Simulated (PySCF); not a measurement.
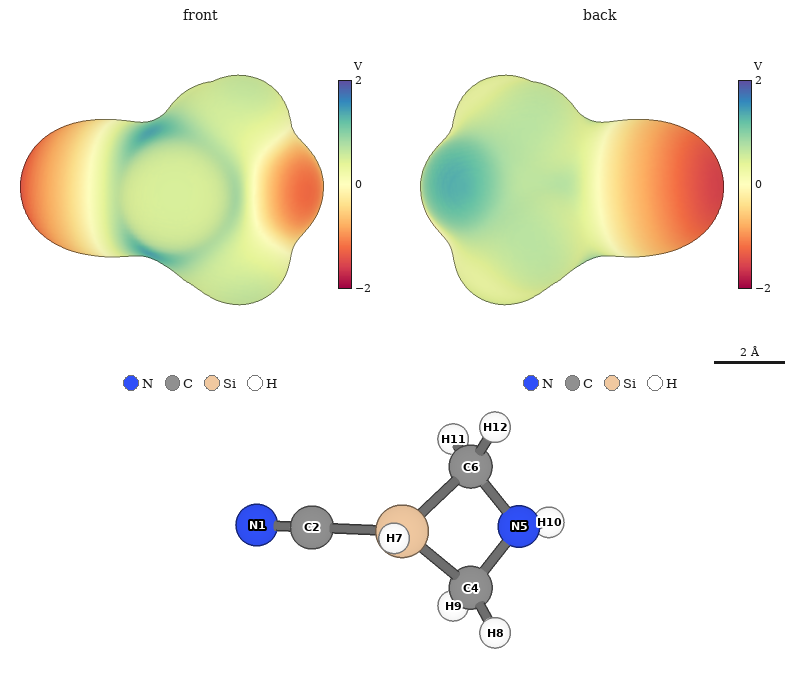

Figure 1: C$_{3}$H$_{6}$N$_{2}$Si (SMILES N#C[SiH]1CNC1). The electrostatic potential painted on the density surface at 0.001 e/bohr³, seen from the front and from behind; the colour scale runs from red (negative) to blue (positive). The bare structure is drawn below in the same view.

Geometry: GFN2-xTB.

These are results of PBE0/pcSseg-1, SCF density, gas phase, non-relativistic in PySCF, not measurements.

```xyz
12

N     3.3984    0.5032   -0.4759
C     2.3580    0.4089   -0.0056
Si    0.6593    0.2520    0.7529
C    -0.7729    0.9951   -0.2818
N    -1.4700   -0.2941   -0.2177
C    -0.3872   -1.2245    0.1203
H     0.7547    0.5268    2.1823
H    -1.3802    1.7902    0.1535
H    -0.4864    1.3036   -1.2953
H    -1.9911   -0.5361   -1.0518
H     0.0439   -1.7493   -0.7418
H    -0.7253   -1.9765    0.8349
```

> Which sites attract a positive test charge, and which a negative one?

A positive charge is drawn to the negative regions and a negative charge to the positive ones. The most negative region (about −1.5 V) lies over N1, the most positive (about +1.3 V) over Si3 and H10. N1 is a likely acceptor of a hydrogen bond.

> How polar is the molecule by this calculation?

Its dipole moment is 2.69 D.

Timing: the PBE0/pcSseg-1 NMR shielding run behind this (12 atoms in its input) took 30 s of wall time on one thread of Arm Neoverse N1, with a peak memory of 0.67 GiB. The host was shared with other jobs.
